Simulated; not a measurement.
# Ge4I: what a guessed cell relaxes into, part 2 of 4

Aim: relax a trial structure of Ge4I and see where it ends, then test the end with a random kick.

DFT PBE, scalar-relativistic, plane waves, PAW. The steps go on from the part before.

**3. A loose first relaxation**

Contents of input.yaml:

```yaml
crystal:
  lattice:
    - [4.8040647, 0.0, 0.0]
    - [0.0, 4.8040647, 0.0]
    - [0.0, 0.0, 5.21629736]
  atoms:
    - { symbol: Ge, position: [0.19598237, 0.5, 0.0] }
    - { symbol: Ge, position: [0.80401763, 0.5, 0.0] }
    - { symbol: Ge, position: [0.5, 0.80401763, 0.0] }
    - { symbol: Ge, position: [0.5, 0.19598237, 0.0] }
    - { symbol: I, position: [0.5, 0.5, 0.5] }
basis:
  ecutwfc: 420
kpoints:
  mp_grid: { grid: [4, 4, 4] }
hamiltonian:
  xc: pbe
scf:
  occupations: { method: gaussian, width: 0.1 }
  lower_state_search: "off"
output:
  forces: true
  stress: true
  eigenvalues: true
relax:
  adjacent_minimum: "off"
  f_tol: 0.04
  max_steps: 70
  cell: { stress_tol: 0.4 }
```

Launch:

```console
> dft run input.yaml --threads 1 --pin off --max-ram 2560MiB --backend cpu --events-out ev --progress --plain --runs-dir out
```

The program printed:

```text
Warning: RAYON_NUM_THREADS=1 ignored (pool sized by the plan → 1); use --threads N
Engine: dft, aarch64-unknown-linux-gnu
Pseudopotentials: kind: paw
Pseudopotential: Ge, paw, valence charge 14, recommended cutoff 420 eV (normal), Ge.paw
Pseudopotential: I, paw, valence charge 17, recommended cutoff 420 eV (normal), I.paw
Functional definition: PBE
  parameter kappa = 0.804
  parameter beta = 0.06672455060314922
  exchange = pbe_x(kappa = kappa, mu = beta*pi^2/3)
  correlation = pbe_c(beta = beta)
Crystal: 5 atoms, lattice volume = 120.387 Å³
Basis set: ecut = 420 eV, 2333 PW (Γ), exchange–correlation on 72×72×72 points (8 copies of the dense FFT grid, shifted against one another)
Bands: 44, of which v1, the nominal top of the filled ones, is band 37 counted from 1 (36 counted from 0)
Symmetry: 16 space group operations
Space group: P4/mmm (ITA 123), of the structure as read, at distance tolerance 4.9e-5 Å
k-points: 18 of 64
Non-local potential: Ge, projectors of the file, l = 0: 2, l = 1: 2, l = 2: 3, l = 3: 1
Non-local potential: I, projectors of the file, l = 0: 2, l = 1: 2, l = 2: 2, l = 3: 2
PAW form: soft (Blöchl's): semilocal exchange-correlation on the pseudo side does not see the compensation charge
PAW one-centre angular grid: Ge, 590 points (default); XC on 64 Gauss nodes
PAW one-centre angular grid: I, 590 points (default); XC on 64 Gauss nodes
Initial density: superposition of atomic densities (neutral atoms: chi_scale 0, normalization atom), corrected by the library's trained network
Initial wavefunctions: pseudopotential atomic-orbital guess
Functional: x = pbe(κ = 0.804, μ = 0.2195149727645171), c = pbe(β = 0.06672455060314922)
SCF iter   1: F=—  HF=-24680.950719 eV  |F-HF|=—  |Δ(HF+E_count)|=         —  Δρ=6.01e-3  dr2=6.09e-2  ethr=1.77e-3  ⟨swp⟩=7.1  Hψ=3478  notcnv=0
preconditioner: auto → LDOS  [insulator: Δε(μ)=0.134 eV  Ē_g=22.522 eV  σ=0.100 eV  W_gap=0.60  n_scr=28 (ndim 8)  ℏωp=26.9 eV  f_vac=0.226  D(μ)=4.24/eV (n_scr^D=28)  ε∞_Penn≈2.4  β→1.0]
SCF iter   2: F=—  HF=-24680.947594 eV  |F-HF|=—  |Δ(HF+E_count)|=   3.12e-3  Δρ=3.32e-3  dr2=2.98e-2  ethr=8.34e-5  ⟨swp⟩=2.0  Hψ=1601  notcnv=0  defer=37
SCF iter   3: F=—  HF=-24680.942236 eV  |F-HF|=—  |Δ(HF+E_count)|=   5.36e-3  Δρ=1.74e-3  dr2=8.33e-3  ethr=4.08e-5  ⟨swp⟩=2.0  Hψ=1405  notcnv=0  defer=37
SCF iter   4: F=—  HF=-24680.941323 eV  |F-HF|=—  |Δ(HF+E_count)|=   9.13e-4  Δρ=9.58e-4  dr2=2.85e-3  ethr=1.14e-5  ⟨swp⟩=2.0  Hψ=916  notcnv=0  defer=37
SCF iter   5: F=—  HF=-24680.940629 eV  |F-HF|=—  |Δ(HF+E_count)|=   6.94e-4  Δρ=4.09e-4  dr2=3.81e-4  ethr=3.91e-6  ⟨swp⟩=2.1  Hψ=1310  notcnv=0  defer=37
SCF iter   6: F=—  HF=-24680.940469 eV  |F-HF|=—  |Δ(HF+E_count)|=   1.60e-4  Δρ=1.79e-4  dr2=5.67e-5  ethr=5.22e-7  ⟨swp⟩=2.1  Hψ=1331  notcnv=0  defer=37
SCF iter   7: F=—  HF=-24680.940481 eV  |F-HF|=—  |Δ(HF+E_count)|=   1.13e-5  Δρ=6.68e-5  dr2=3.15e-6  ethr=7.77e-8  ⟨swp⟩=2.0  Hψ=1331  notcnv=0  defer=36
SCF iter   8: F=—  HF=-24680.940487 eV  |F-HF|=—  |Δ(HF+E_count)|=   5.98e-6  Δρ=2.42e-5  dr2=3.80e-7  ethr=4.31e-9  ⟨swp⟩=2.0  Hψ=1322  notcnv=0  defer=36
SCF iter   9: F=-24680.940488 eV  HF=-24680.940488 eV  |F-HF|=5.03e-8  |Δ(HF+E_count)|=   9.82e-7  Δρ=5.63e-6  dr2=1.24e-8  ethr=1.37e-10  ⟨swp⟩=11.1  Hψ=3656  notcnv=0
SCF 1 converged in 9 iterations: F = -24680.940488 eV  dr2 = 1.24e-8
relax step   1: F+E_penalty+E_count = -24680.94048776 eV  Δ(F+E_penalty+E_count) = +0.000e0 eV  max|allowed force component| = 2.853e0 eV/Å  Δτ_max = 0.0000 Å  P = +53.433 GPa  Ω = 120.387 Å³  (9 SCF iters, dr2 threshold 1.00e-7 eV, accepted)
Crystal: 5 atoms, lattice volume = 135.117 Å³
Basis set: ecut = 420 eV, 2629 PW (Γ), exchange–correlation on 72×72×72 points (8 copies of the dense FFT grid, shifted against one another)
Initial density: handed on by an earlier stage of this run
Initial wavefunctions: those handed on with the density
iter 1 solved again at ethr=5.48e-4 eV; its pass at ethr=3.10e-3 eV (dr2=4.00e-1 eV) is discarded
SCF iter   1: F=—  HF=-24685.441297 eV  |F-HF|=—  |Δ(HF+E_count)|=         —  Δρ=9.74e-3  dr2=4.03e-1  ethr=5.48e-4  ⟨swp⟩=1.3  Hψ=4207  notcnv=0
preconditioner: auto → LDOS  [metal: Δε(μ)=0.044 eV  Ē_g=21.761 eV  σ=0.100 eV  W_gap=0.24  n_scr=28 (ndim 8)  ℏωp=25.4 eV  f_vac=0.269  D(μ)=2.78/eV (n_scr^D=18)  β→1.0]
SCF iter   2: F=—  HF=-24685.304196 eV  |F-HF|=—  |Δ(HF+E_count)|=   1.37e-1  Δρ=4.80e-3  dr2=5.05e-2  ethr=5.48e-4  ⟨swp⟩=3.1  Hψ=1249  notcnv=0  defer=3
SCF iter   3: F=—  HF=-24685.306560 eV  |F-HF|=—  |Δ(HF+E_count)|=   2.36e-3  Δρ=3.30e-3  dr2=2.80e-2  ethr=6.92e-5  ⟨swp⟩=2.0  Hψ=1580  notcnv=0  defer=43
SCF iter   4: F=—  HF=-24685.294463 eV  |F-HF|=—  |Δ(HF+E_count)|=   1.21e-2  Δρ=1.20e-3  dr2=3.56e-3  ethr=3.83e-5  ⟨swp⟩=2.0  Hψ=1398  notcnv=0  defer=43
SCF iter   5: F=—  HF=-24685.293287 eV  |F-HF|=—  |Δ(HF+E_count)|=   1.18e-3  Δρ=2.99e-4  dr2=1.16e-4  ethr=4.88e-6  ⟨swp⟩=2.0  Hψ=1314  notcnv=0  defer=43
SCF iter   6: F=—  HF=-24685.293429 eV  |F-HF|=—  |Δ(HF+E_count)|=   1.42e-4  Δρ=1.40e-4  dr2=2.02e-5  ethr=1.59e-7  ⟨swp⟩=2.0  Hψ=1318  notcnv=0  defer=43
SCF iter   7: F=—  HF=-24685.293442 eV  |F-HF|=—  |Δ(HF+E_count)|=   1.29e-5  Δρ=3.92e-5  dr2=1.07e-6  ethr=2.77e-8  ⟨swp⟩=2.0  Hψ=1314  notcnv=0  defer=43
SCF iter   8: F=-24685.293446 eV  HF=-24685.293445 eV  |F-HF|=2.45e-7  |Δ(HF+E_count)|=   3.37e-6  Δρ=1.08e-5  dr2=7.46e-8  ethr=6.85e-10  ⟨swp⟩=11.0  Hψ=3687  notcnv=0
the search or the solves at the SCF's close seem to have found levels that the self-consistency loop had missed (the run counts 1). By its estimate they hold under 1e-12 electrons; where the run keeps them, the occupations were computed again with them
SCF 2 converged in 8 iterations: F = -24685.293446 eV  dr2 = 7.46e-8
relax step   2: F+E_penalty+E_count = -24685.29344561 eV  Δ(F+E_penalty+E_count) = -4.353e0 eV  max|allowed force component| = 1.616e-1 eV/Å  Δτ_max = 0.0206 Å  P = +30.854 GPa  Ω = 135.117 Å³  energy of the carried Pulay correction = -3.637e-3 eV  (8 SCF iters, dr2 threshold 5.00e-7 eV, accepted)
Crystal: 5 atoms, lattice volume = 154.630 Å³
Basis set: ecut = 420 eV, 3043 PW (Γ), exchange–correlation on 72×72×72 points (8 copies of the dense FFT grid, shifted against one another)
iter 1 solved again at ethr=6.66e-4 eV; its pass at ethr=3.10e-3 eV (dr2=4.86e-1 eV) is discarded
SCF iter   1: F=—  HF=-24688.160384 eV  |F-HF|=—  |Δ(HF+E_count)|=         —  Δρ=9.08e-3  dr2=4.89e-1  ethr=6.66e-4  ⟨swp⟩=1.1  Hψ=4034  notcnv=0
preconditioner: auto → LDOS  [insulator: Δε(μ)=0.120 eV  Ē_g=21.253 eV  σ=0.100 eV  W_gap=0.56  n_scr=32 (ndim 8)  ℏωp=23.7 eV  f_vac=0.296  D(μ)=1.93/eV (n_scr^D=6)  ε∞_Penn≈2.2  β→1.0]
SCF iter   2: F=—  HF=-24688.002258 eV  |F-HF|=—  |Δ(HF+E_count)|=   1.58e-1  Δρ=5.03e-3  dr2=6.87e-2  ethr=6.66e-4  ⟨swp⟩=3.6  Hψ=1399  notcnv=0  defer=3
SCF iter   3: F=—  HF=-24687.994446 eV  |F-HF|=—  |Δ(HF+E_count)|=   7.81e-3  Δρ=3.28e-3  dr2=3.39e-2  ethr=9.41e-5  ⟨swp⟩=2.5  Hψ=1600  notcnv=0  defer=37
SCF iter   4: F=—  HF=-24687.981578 eV  |F-HF|=—  |Δ(HF+E_count)|=   1.29e-2  Δρ=9.81e-4  dr2=4.58e-3  ethr=4.65e-5  ⟨swp⟩=2.0  Hψ=1337  notcnv=0  defer=37
SCF iter   5: F=—  HF=-24687.980405 eV  |F-HF|=—  |Δ(HF+E_count)|=   1.17e-3  Δρ=3.02e-4  dr2=1.65e-4  ethr=6.27e-6  ⟨swp⟩=2.0  Hψ=937  notcnv=0  defer=37
SCF iter   6: F=—  HF=-24687.980396 eV  |F-HF|=—  |Δ(HF+E_count)|=   8.09e-6  Δρ=9.24e-5  dr2=8.12e-6  ethr=2.26e-7  ⟨swp⟩=2.0  Hψ=1329  notcnv=0  defer=36
SCF iter   7: F=—  HF=-24687.980413 eV  |F-HF|=—  |Δ(HF+E_count)|=   1.65e-5  Δρ=2.33e-5  dr2=5.16e-7  ethr=1.11e-8  ⟨swp⟩=2.0  Hψ=967  notcnv=0  defer=36
SCF iter   8: F=-24687.980414 eV  HF=-24687.980414 eV  |F-HF|=1.57e-8  |Δ(HF+E_count)|=   1.11e-6  Δρ=4.60e-6  dr2=2.53e-8  ethr=6.85e-10  ⟨swp⟩=10.4  Hψ=3641  notcnv=0
SCF 3 converged in 8 iterations: F = -24687.980414 eV  dr2 = 2.53e-8
relax step   3: F+E_penalty+E_count = -24687.98041403 eV  Δ(F+E_penalty+E_count) = -2.687e0 eV  max|allowed force component| = 9.420e-2 eV/Å  Δτ_max = 0.0035 Å  P = +14.664 GPa  Ω = 154.630 Å³  energy of the carried Pulay correction = -7.861e-3 eV  (8 SCF iters, dr2 threshold 5.00e-7 eV, accepted)
[... from here on, the SCF cycles and remarks between the steps are left out ...]
relax step   4: F+E_penalty+E_count = -24689.24609221 eV  Δ(F+E_penalty+E_count) = -1.266e0 eV  max|allowed force component| = 8.715e-2 eV/Å  Δτ_max = 0.0030 Å  P = +5.405 GPa  Ω = 175.227 Å³  energy of the carried Pulay correction = -1.172e-2 eV  (7 SCF iters, dr2 threshold 5.00e-7 eV, accepted)
relax step   5: F+E_penalty+E_count = -24689.49136048 eV  Δ(F+E_penalty+E_count) = -2.453e-1 eV  max|allowed force component| = 2.081e-1 eV/Å  Δτ_max = 0.0035 Å  P = +0.248 GPa  Ω = 189.093 Å³  energy of the carried Pulay correction = -1.404e-2 eV  (7 SCF iters, dr2 threshold 5.00e-7 eV, accepted)
relax step   6: F+E_penalty+E_count = -24689.50182100 eV  Δ(F+E_penalty+E_count) = -1.046e-2 eV  max|allowed force component| = 2.063e-1 eV/Å  Δτ_max = 0.0021 Å  P = +0.146 GPa  Ω = 189.580 Å³  energy of the carried Pulay correction = -1.412e-2 eV  (6 SCF iters, dr2 threshold 5.00e-7 eV, accepted)
relax step   7: F+E_penalty+E_count = -24689.51848086 eV  Δ(F+E_penalty+E_count) = -1.666e-2 eV  max|allowed force component| = 8.394e-2 eV/Å  Δτ_max = 0.0096 Å  P = -0.163 GPa  Ω = 190.868 Å³  energy of the carried Pulay correction = -1.433e-2 eV  (7 SCF iters, dr2 threshold 5.00e-7 eV, accepted)
relax step   8: F+E_penalty+E_count = -24689.51931557 eV  Δ(F+E_penalty+E_count) = -8.347e-4 eV  max|allowed force component| = 1.965e-3 eV/Å  Δτ_max = 0.0025 Å  P = +0.011 GPa  Ω = 190.432 Å³  energy of the carried Pulay correction = -1.426e-2 eV  (6 SCF iters, dr2 threshold 4.40e-7 eV, accepted)
relax step   9: F+E_penalty+E_count = -24689.96942505 eV  Δ(F+E_penalty+E_count) = -4.501e-1 eV  max|allowed force component| = 3.173e-3 eV/Å  Δτ_max = 0.0000 Å  P = +3.803 GPa  Ω = 190.432 Å³  stress off target by 4.64e0 GPa  SCF on the basis re-selected at this cell (its energy is not comparable with the rows above)  (9 SCF iters)
relax step  10: F+E_penalty+E_count = -24690.25223861 eV  Δ(F+E_penalty+E_count) = -2.828e-1 eV  max|allowed force component| = 1.502e-1 eV/Å  Δτ_max = 0.0237 Å  P = +1.697 GPa  Ω = 203.015 Å³  energy of the carried Pulay correction = -1.959e-3 eV  (8 SCF iters, dr2 threshold 5.00e-7 eV, accepted)
relax step  11: F+E_penalty+E_count = -24690.32503288 eV  Δ(F+E_penalty+E_count) = -7.279e-2 eV  max|allowed force component| = 3.799e-2 eV/Å  Δτ_max = 0.0029 Å  P = +0.082 GPa  Ω = 217.999 Å³  energy of the carried Pulay correction = -5.557e-3 eV  (7 SCF iters, dr2 threshold 5.00e-7 eV, accepted)
Basis set: ecut = 420 eV, 4295 PW (Γ), exchange–correlation on 90×90×80 points (8 copies of the dense FFT grid, shifted against one another)
iter 1 solved again at ethr=1.59e-6 eV; its pass at ethr=3.10e-3 eV (dr2=1.16e-3 eV) is discarded
SCF iter   1: F=—  HF=-24690.206268 eV  |F-HF|=—  |Δ(HF+E_count)|=         —  Δρ=2.10e-3  dr2=9.92e-4  ethr=1.59e-6  ⟨swp⟩=2.4  Hψ=4698  notcnv=0
preconditioner: auto → LDOS  [metal: Δε(μ)=0.034 eV  Ē_g=7.784 eV  σ=0.100 eV  W_gap=0.19  n_scr=32 (ndim 8)  ℏωp=12.1 eV  f_vac=0.353  D(μ)=4.40/eV (n_scr^D=26)  β→1.0]
SCF iter   2: F=—  HF=-24690.329175 eV  |F-HF|=—  |Δ(HF+E_count)|=   1.23e-1  Δρ=2.20e-4  dr2=5.52e-4  ethr=1.36e-6  ⟨swp⟩=3.2  Hψ=1377  notcnv=0
SCF iter   3: F=—  HF=-24690.326783 eV  |F-HF|=—  |Δ(HF+E_count)|=   2.39e-3  Δρ=1.86e-4  dr2=1.14e-4  ethr=7.56e-7  ⟨swp⟩=2.2  Hψ=1052  notcnv=0  defer=1
SCF iter   4: F=—  HF=-24690.329083 eV  |F-HF|=—  |Δ(HF+E_count)|=   2.30e-3  Δρ=5.80e-5  dr2=2.67e-5  ethr=1.56e-7  ⟨swp⟩=2.8  Hψ=1121  notcnv=0  defer=1
SCF iter   5: F=—  HF=-24690.329282 eV  |F-HF|=—  |Δ(HF+E_count)|=   1.99e-4  Δρ=1.34e-5  dr2=3.81e-7  ethr=3.66e-8  ⟨swp⟩=2.0  Hψ=971  notcnv=0  defer=1
SCF iter   6: F=—  HF=-24690.329266 eV  |F-HF|=—  |Δ(HF+E_count)|=   1.60e-5  Δρ=2.86e-6  dr2=3.42e-8  ethr=5.23e-10  ⟨swp⟩=2.5  Hψ=1011  notcnv=0  defer=1
SCF iter   7: F=—  HF=-24690.329266 eV  |F-HF|=—  |Δ(HF+E_count)|=   1.10e-8  Δρ=9.47e-7  dr2=4.54e-9  ethr=4.69e-11  ⟨swp⟩=2.4  Hψ=1338  notcnv=0  defer=1
SCF iter   8: F=-24690.329266 eV  HF=-24690.329266 eV  |F-HF|=1.74e-9  |Δ(HF+E_count)|=   2.01e-9  Δρ=7.03e-7  dr2=8.67e-10  ethr=4.38e-12  ⟨swp⟩=7.6  Hψ=3129  notcnv=0
SCF 12 converged in 8 iterations: F = -24690.329266 eV  dr2 = 8.67e-10
relax step  12: F+E_penalty+E_count = -24690.32926595 eV  Δ(F+E_penalty+E_count) = -4.233e-3 eV  max|allowed force component| = 3.757e-2 eV/Å  Δτ_max = 0.0000 Å  P = +0.093 GPa  Ω = 217.999 Å³  stress off target by 1.73e-1 GPa  SCF on the basis re-selected at this cell (its energy is not comparable with the rows above)  (8 SCF iters)
basis re-selected at this cell: Δ(F+E_penalty+E_count) = -4.233e-3 eV, ΔP = +0.011 GPa vs the last step (what re-selecting the basis moved, of the pressure what is left beyond the Pulay correction that the steps carried, after the strain that the cell walked since its last selection, with what the two solves' SCF thresholds leave and, on support functions, any second-order correction that the steps lacked; it is no measure of the basis error at this ecutwfc). The dense FFT grid was sized anew with the basis: this SCF ran on 45×45×40 points, the steps before it on 40×40×40, so part of this shift can come from that change (see relax.cell in the input reference). This SCF's stress stands 1.73e-1 GPa from its target on what of the cell is left free (relax.cell.stress_tol is 4.00e-1 GPa) and its largest allowed force component is 3.76e-2 eV/Å (relax.f_tol is 4.00e-2 eV/Å): within both
SCF converged after 8 iterations
Free energy (F): -24690.329266 eV
Harris-Foulkes:  -24690.329266 eV  (|F-HF|=1.74e-9)
Internal energy: -24690.307254 eV  (E = F + TS)
E sigma→0 (E₀):  -24690.318260 eV
Entropy (-TS):   -0.022011 eV (-4.402 meV/atom)
Fermi energy:    3.136292 eV
--- Per-component energies (eV) ---
  E_band       = -1341.235965
  E_kinetic    = 626.549042
  E_local      = -16231.193620  (includes V_loc(G=0)·N_el)
  E_nonlocal   = 1571.841742
  E_hartree    = 7358.987762
  E_xc         = -426.458793
  E_vxc        = -381.047115  (∫ρ·V_xc dr)
  E_paw        = -12883.090195  (= ΣΔE_a)
  E_vpaw       = -1645.363566  (= ΣTr[D̂ρ^β])
  E_aug_tail   = 0.001195  (compensation charges beyond the density's cutoff)
  E_ewald      = -4706.944388
  E_smearing   = -0.022011  (= −TS)
  E_closure    = -0.000000  (closes the sum)
  Σ components = -24690.329266   (vs F -24690.329266, Δ=0.00e0)
--- Forces (eV/Å), atoms counted from 1 ---
  atom   1  Ge    -0.03756558    -0.00000000    -0.00000000
  atom   2  Ge     0.03756558     0.00000000     0.00000000
  atom   3  Ge    -0.00000000     0.03756558     0.00000000
  atom   4  Ge     0.00000000    -0.03756558    -0.00000000
  atom   5  I      0.00000000     0.00000000    -0.00000000
  max |Σ_I F_I| component: 4.16e-17 eV/Å
--- Stress (GPa, compression-positive) ---
        0.172748      -0.000000       0.000000
       -0.000000       0.172748       0.000000
        0.000000       0.000000      -0.066239
  P = ⅓ Tr σ = 0.0931 GPa (0.931 kbar)
--- Band table (eV; the first three rows and the last of 18) ---
  k-point 0: bands = ["-42.1949", "-42.1777", "-42.1777", "-42.1353", "-42.1350", "-21.8858", "-21.8351", "-21.8244", "-21.8244", "-21.8041", "-21.7980", "-21.7687", "-21.7527", "-21.7527", "-21.7419", "-21.7124", "-21.6785", "-21.6709", "-21.6709", "-21.6624", "-21.6624", "-21.6539", "-21.6076", "-21.6076", "-21.5119", "-9.8780", "-7.7550", "-4.4959", "-4.2471", "-4.2471", "-1.4150", "-1.2713", "0.9423", "0.9423", "1.4235", "3.6962", "4.0196", "4.0196", "4.0766", "4.0766", "4.1760", "6.3923", "8.1441", "8.4453"]
  k-point 1: bands = ["-42.1949", "-42.1777", "-42.1777", "-42.1353", "-42.1350", "-21.8858", "-21.8351", "-21.8244", "-21.8244", "-21.8041", "-21.7979", "-21.7687", "-21.7527", "-21.7527", "-21.7419", "-21.7124", "-21.6785", "-21.6709", "-21.6709", "-21.6624", "-21.6624", "-21.6539", "-21.6076", "-21.6076", "-21.5119", "-9.7628", "-8.0063", "-4.4893", "-4.2075", "-4.2075", "-1.6084", "-0.3757", "0.5589", "0.5589", "1.4345", "2.8594", "3.9526", "4.0861", "4.0861", "4.7797", "4.7797", "6.7944", "8.1881", "8.5928"]
  k-point 2: bands = ["-42.1949", "-42.1777", "-42.1777", "-42.1353", "-42.1350", "-21.8858", "-21.8351", "-21.8244", "-21.8244", "-21.8041", "-21.7979", "-21.7687", "-21.7527", "-21.7527", "-21.7419", "-21.7124", "-21.6785", "-21.6709", "-21.6709", "-21.6624", "-21.6624", "-21.6539", "-21.6076", "-21.6076", "-21.5119", "-9.6147", "-8.2795", "-4.4827", "-4.1660", "-4.1660", "-1.6307", "0.2555", "0.2555", "1.1203", "1.3710", "1.4456", "3.7638", "4.1058", "4.1058", "5.5713", "5.5713", "6.7153", "7.7418", "8.6479"]
  k-point 17: bands = ["-42.1949", "-42.1777", "-42.1777", "-42.1353", "-42.1350", "-21.8949", "-21.8380", "-21.8380", "-21.7993", "-21.7779", "-21.7779", "-21.7761", "-21.7443", "-21.7443", "-21.7427", "-21.7103", "-21.7008", "-21.7008", "-21.6856", "-21.6753", "-21.6493", "-21.6253", "-21.6253", "-21.5766", "-21.5439", "-9.6033", "-7.4202", "-6.1562", "-6.1562", "-0.1027", "-0.1027", "-0.0915", "0.3220", "0.9388", "1.3376", "1.3376", "2.4015", "3.7715", "3.7715", "4.5545", "6.4709", "6.6673", "6.9705", "7.6037"]
--- Relaxed structure (10 steps of the walk, 10 accepted, 2 SCFs on fresh bases) ---
  F+E_penalty+E_count = -24690.32926595 eV   max|allowed force component| = 3.757e-2 eV/Å   (the final SCF, on the basis selected at the relaxed cell)
  cell:  # Å, volume = 217.9994 Å³
    - [6.056604922279924, -4.8718734936325835e-33, 0.0]
    - [-4.8718734936325835e-33, 6.056604922279924, 0.0]
    - [0.0, 0.0, 5.9428776803559655]
  atoms:
    - { symbol: Ge, position: [0.21082435908054686, 0.5, 0.0] }
    - { symbol: Ge, position: [0.7891756409194534, 0.5, 0.0] }
    - { symbol: Ge, position: [0.5, 0.7891756409194534, 0.0] }
    - { symbol: Ge, position: [0.5, 0.21082435908054686, 0.0] }
    - { symbol: I, position: [0.5, 0.5, 0.5000000000000001] }
```

It took 1.8 min on 1 thread of Arm Neoverse V2, shared host; peak memory 0.58 GiB.

Step by step:

| step | E - E(step 1) (eV/cell) | largest force component (eV/Å) | pressure (GPa) | volume (Å³) |
| --- | --- | --- | --- | --- |
| 1 | 0.0000 | 2.8532 | 53.43 | 120.39 |
| 2 | -4.3530 | 0.1616 | 30.85 | 135.12 |
| 3 | -7.0399 | 0.0942 | 14.66 | 154.63 |
| 4 | -8.3056 | 0.0872 | 5.41 | 175.23 |
| 5 | -8.5509 | 0.2081 | 0.25 | 189.09 |
| 6 | -8.5613 | 0.2063 | 0.15 | 189.58 |
| 7 | -8.5780 | 0.0839 | -0.16 | 190.87 |
| 8 | -8.5788 | 0.0020 | 0.01 | 190.43 |
| 9 | -9.0289 | 0.0032 | 3.80 | 190.43 |
| 10 | -9.3118 | 0.1502 | 1.70 | 203.01 |
| 11 | -9.3845 | 0.0380 | 0.08 | 218.00 |
| 12 | -9.3888 | 0.0376 | 0.09 | 218.00 |

Step 1 is the start. Steps 9, 12 each repeat the geometry before them on a plane-wave basis chosen anew, so the energy can jump there without any move.

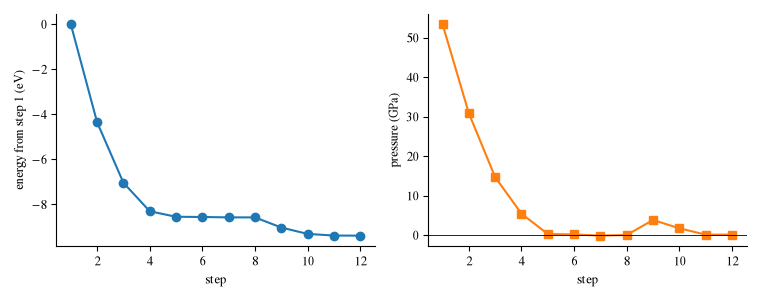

Energy and pressure along the relaxation.

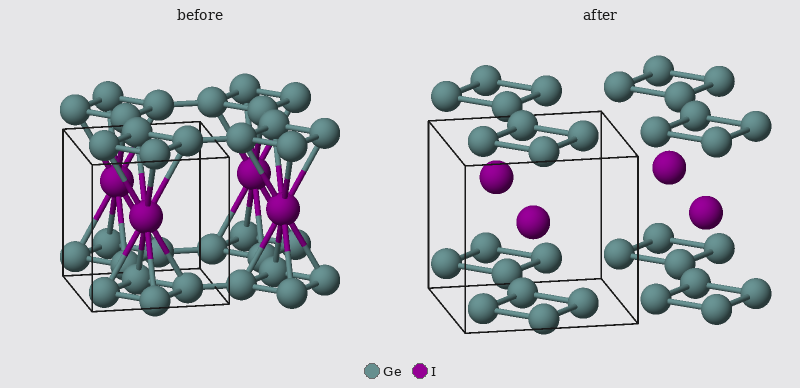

Before and after, at one scale.

|  | before | after | change |
| --- | --- | --- | --- |
| a (Å) | 4.804 | 6.057 | +26.1 % |
| b (Å) | 4.804 | 6.057 | +26.1 % |
| c (Å) | 5.216 | 5.943 | +13.9 % |
| volume (Å³/atom) | 24.08 | 43.60 | +81.1 % |
| shortest distance (Å) | 1.883 | 2.477 | +31.5 % |
| space group (0.01 Å) | P4/mmm | P4/mmm | same |

The run keeps the 16 symmetry operations of the start, so it could not have lowered the symmetry.

[end of part 2 of 4]
